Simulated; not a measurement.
```yaml
crystal:
  periodic: [false, false, false]
  atoms:
    - {symbol: N, position_ang: [-0.166881, 0.866586, -0.090784]}
    - {symbol: B, position_ang: [-0.228575, -0.574043, -0.375241]}
    - {symbol: S, position_ang: [0.801282, -1.729870, 0.683989]}
    - {symbol: Br, position_ang: [-1.455075, -1.085298, -1.567119]}
    - {symbol: H, position_ang: [-0.861244, 1.801025, -0.522788]}
    - {symbol: H, position_ang: [0.516771, 1.366735, 0.683891]}
    - {symbol: H, position_ang: [1.580106, -0.844591, 1.272570]}
basis:
  gaussian: {orbitals: def2-TZVPP}
hamiltonian: {xc: pbe, dispersion: d4}
output: {forces: true}
```

Geometry: atoms displaced at random (about 0.09 Å) from a stationary point of PBE0-D4.

Describe the molecule in this file.

The molecule is BBrH₃NS. SMILES: `NB(S)Br`. It has no ring. Coordination: 1 N trigonal planar; 1 B trigonal planar; 1 S bent.

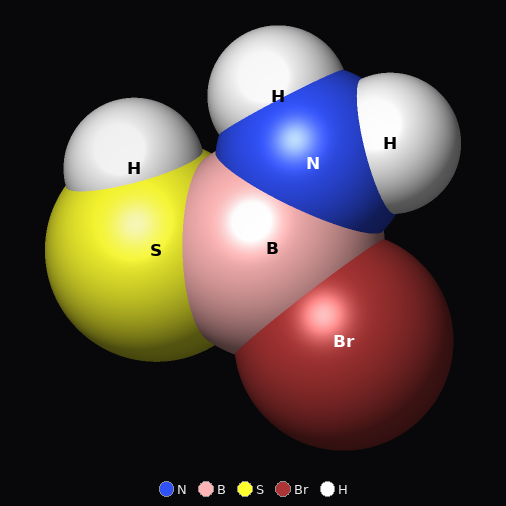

Simulated data, not a measurement (program: the program).

The PBE-D4/def2-TZVPP run behind this (7 atoms in its input) took 1.1 s on 4 threads (processor not recorded). The program was a development build.
